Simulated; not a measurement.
NaNH2: single-point calculation

System: NaNH2.
Method: CCSD(T)/def2-SVP, RHF.

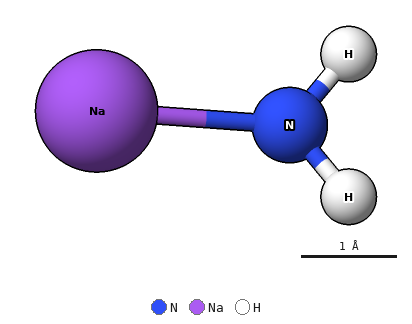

Fig. 1: The structure as given in the input (ball-and-stick view, seen at a tilt). Sticks mark near contacts. Bond lengths as drawn: H–N 1.01 Å and N–Na 2.08 Å.

## Input file
```yaml
basis:
  gaussian: {orbitals: def2-SVP}
crystal:
  periodic: [false, false, false]
  atoms:
    - {symbol: N, position_ang: [-1.198060, 0.654010, 3.695880]}
    - {symbol: Na, position_ang: [-0.244000, -1.062340, 4.371000]}
    - {symbol: H, position_ang: [-1.150840, 1.051020, 2.763560]}
    - {symbol: H, position_ang: [-1.610930, 1.385820, 4.264360]}
correlation: {method: ccsd_t, frozen_orbitals: {H: 0, "N": 1, Na: 1}}
scf: {omitted_lower_state_checks: [cluster_reference, increment]}
```

Hardware: 1 thread of Intel Xeon @ 2.50GHz (Skylake/Cascade Lake), 189 GiB of memory available, shared host.

Launch command:
```bash
dft run job.yaml --threads 1 --pin off --max-ram 2610MiB --events-out events.jsonl --progress --plain --runs-dir runs
```

## Output
```
Functional definition: HF
  name "HF"
  exchange = exact_x
  correlation = 0
these checks for a lower state are left out or cut short: cluster_reference, increment
384 factors; integrals over basis functions are off by at most 1.0e-3 eV
mean field evaluation 1: about -5910.0593 eV, gradient 4.1e1 eV
mean field evaluation 2: about -5910.0728 eV, gradient 4.1e1 eV
mean field evaluation 4: about -5913.8636 eV, gradient 1.5e0 eV
mean field evaluation 8: about -5913.8740 eV, gradient 8.9e-5 eV
mean field -5913.87398129 eV, -217.3308602445 hartree, gradient 2.3e-6 eV, S^2 0.000000; 0 other end points of the search recorded, 0 dependent functions left out
2 core orbitals not correlated: weight in the atoms' cores, before any rotation towards them, 1.000 or more for the frozen orbitals, at most 0.000 for the correlated occupied ones
reference -5913.87398129 eV, -217.3308602445 hartree; 8, 8 occupied and 29, 29 virtual orbitals, 384 factors
second order -5.28493751 eV of doubles, -0.00000000 eV of singles
cycle   1  -5.39863576 eV  change   -1.1e-1 eV  update   6.8e-2
cycle   2  -5.52566184 eV  change   -1.3e-1 eV  update   2.3e-2
cycle   3  -5.58181127 eV  change   -5.6e-2 eV  update   1.7e-2
cycle   4  -5.58628617 eV  change   -4.5e-3 eV  update   6.7e-3
cycle   5  -5.58169955 eV  change    4.6e-3 eV  update   3.6e-3
cycle   6  -5.58048407 eV  change    1.2e-3 eV  update   1.7e-3
cycle   7  -5.58049214 eV  change   -8.1e-6 eV  update   7.4e-4
cycle   8  -5.58037440 eV  change    1.2e-4 eV  update   4.7e-4
cycle   9  -5.58045096 eV  change   -7.7e-5 eV  update   2.6e-4
cycle  10  -5.58054284 eV  change   -9.2e-5 eV  update   1.4e-4
cycle  11  -5.58046287 eV  change    8.0e-5 eV  update   4.4e-5
cycle  12  -5.58048522 eV  change   -2.2e-5 eV  update   1.7e-5
cycle  13  -5.58048705 eV  change   -1.8e-6 eV  update   6.5e-6
perturbative correction -0.14007741 eV, -0.0051477500 hartree
Total energy: -5919.59454575 eV, -217.5410871109 hartree
Checks for a lower state left out: cluster_reference, increment
```

## Key numbers

- outcome: converged
- total energy: −217.541087 hartree
- SCF energy: −217.330860 hartree
- MP2 energy: −217.525078 hartree
- CCSD energy: −217.535939 hartree
- correlation energy: −0.210227 hartree
- (T) correction: −0.005148 hartree
- basis functions: 39
- T1 diagnostic: 0.016
- SCF solution under orbital rotations: stable
- wall time: 1.6 s
- peak memory: 0.095 GiB
